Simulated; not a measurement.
A series of calculations on CH5NOSi

### Relaxation

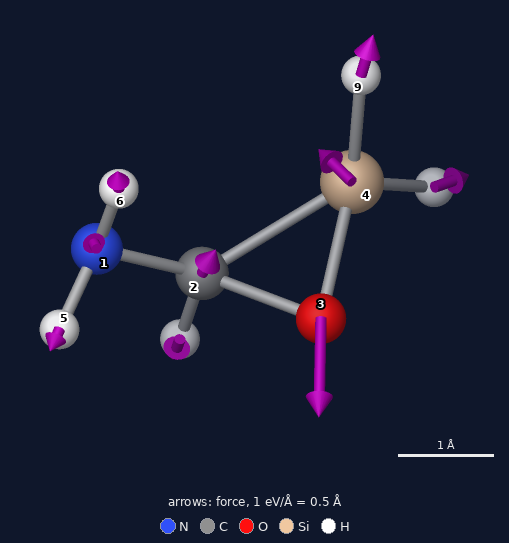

Starting geometry of CH5NOSi with the computed forces as purple arrows. Style: ball-and-stick. Shown from a free direction.

The run was meant to prepare an end point of a later path (torsion) calculation, from a guessed geometry; whether the relaxed structure still is that end point isn't judged here.

Computed with RKS PBE/def2-SVP. Set-up: no spin polarisation; force threshold 0.015 eV/Å; at most 40 steps.

Q: Is this structure relaxed? If not, where do the atoms go?

A: It isn't relaxed: the largest force vector, on the O atom, is 2.33 eV/Å. The final displacements follow the starting forces only in part (cosine between the two patterns 0.59). The largest move after the best rigid fit is that of an H atom, 0.097 Å. By element the largest moves are H 0.097 Å, O 0.078 Å, C 0.051 Å, Si 0.023 Å, N 0.021 Å. Some distances before and after: O–Si 1.635 → 1.706 Å, H–Si 1.450 → 1.500 Å, C–H 1.083 → 1.108 Å, H–N 1.016 → 1.029 Å. Bond angles that change, for instance: H–Si–H 119.7° → 112.4°, C–Si–H 119.4° → 123.8°, C–Si–H 117.3° → 120.5°. After 6 geometry steps the energy has fallen by 17.8 kJ/mol. Largest force component: 2 eV/Å at the start, 0.011 eV/Å at the end. Cost: 20 s on 1 thread of Arm Neoverse V1, with other jobs on the host, peak memory 0.14 GiB.

### Relaxation

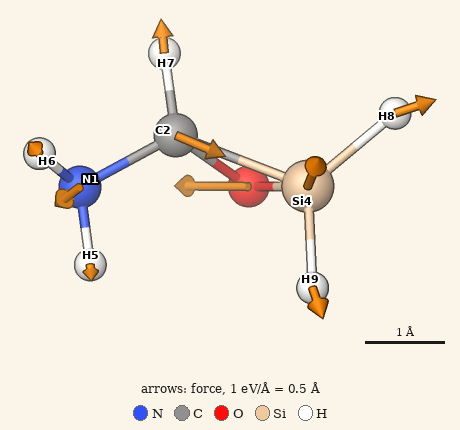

Starting geometry of CH5NOSi with the computed forces as orange arrows. Style: ball-and-stick. Shown at a tilt.

The run was meant to prepare an end point of a later path (torsion) calculation, from a guessed geometry; whether the relaxed structure still is that end point isn't judged here.

Level of theory: RKS PBE/def2-SVP. Settings: no spin polarisation; force threshold 0.015 eV/Å; at most 40 steps.

What follows when this structure is relaxed?

Answer. It isn't relaxed: the largest force vector, on the O atom, is 2.60 eV/Å. The final displacements follow the starting forces only in part (cosine between the two patterns 0.35). The energy falls by 0.343 eV in 6 accepted moves (8 points after the start). The largest force component goes from 1.8 to 0.011 eV/Å. The line search rejected the trial steps at points 3, 5 of the run, counted from 0. The largest move after the best rigid fit is that of an H atom, 0.25 Å. Largest moves by element: H 0.25 Å, Si 0.12 Å, O 0.09 Å, N 0.07 Å, C 0.03 Å. Among the contacts that change: O–Si 1.635 → 1.738 Å, C–O 1.514 → 1.431 Å, H–Si 1.450 → 1.503 Å, C–Si 1.850 → 1.896 Å. Bond angles that change, for instance: C–Si–H 119.3° → 128.2°, H–Si–H 119.7° → 112.5°, O–C–H 108.7° → 114.3°.

### Path

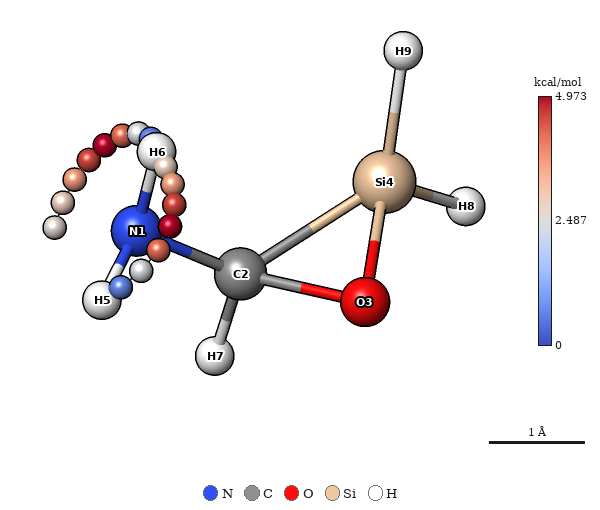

NEB run on CH₅NOSi. Images are numbered from 0 (start) to 8 (end). The start is drawn whole; smaller spheres mark the moving atoms (H) in the later images, joined by lines and coloured by the energy of the image relative to the start. Style: ball-and-stick. Shown at a tilt.

The calculation used RKS PBE/def2-SVP. Set-up: 7 movable images; climbing image; force threshold 0.05 eV/Å; iteration limit 60; starting path by image-dependent pair potential.

Describe the path and its energy.

Answer. The motion is a rotation about the N1–C2 bond by about 130°. No bond forms or breaks between the ends. Among the angles between lasting bonds that change up to the highest image: N1–C2–O3 118.6° → 114.0°, C2–N1–H5 112.1° → 108.4°. The highest point, image 4, lies 4.97 kcal/mol above the start and 2.37 kcal/mol above the end; the end is at +2.61 kcal/mol relative to the start. The band converged in 5 iterations. The largest component of the band force went from 1 to 0.046 eV/Å. The climbing image converged on the top of the path. Its vibrational analysis gives one imaginary mode (307i cm⁻¹), as a transition state must have.
